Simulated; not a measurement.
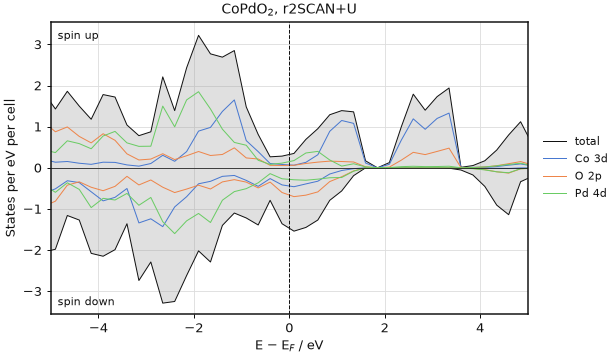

Density of states of CoPdO₂, space group P1, 4 atoms in the cell. Level of theory: DFT with r2SCAN, PAW plane waves, Ueff = 1.12 eV on Co d, spin-polarised, 7×7×3 k mesh. Energies are counted from the Fermi level. The partial curves are projected on Löwdin-orthogonalised atomic shells. Spin-down states are drawn negative.

It is a metal. The density of states at the Fermi level is about 1.8 per eV and cell (mean within 0.25 eV), or 0.44 per atom. By projected weight, the states within 0.3 eV of the Fermi level are O 2p (40 %), Co 3d (30 %) and Pd 4d (25 %). At the Fermi level spin up gives about 0.32 and spin down about 1.5 states per eV, a polarisation (up − down)/(up + down) of about −0.6. The two spin channels differ: the cell has a net moment of 2.2 μB, with spin down in the majority.

This magnetic state lies 131 meV an atom above the lowest one found. The cell is at 12 GPa in this functional.

The run behind this (4 atoms in its input) took 3.1 min on one thread (processor not recorded). The program was a development build.
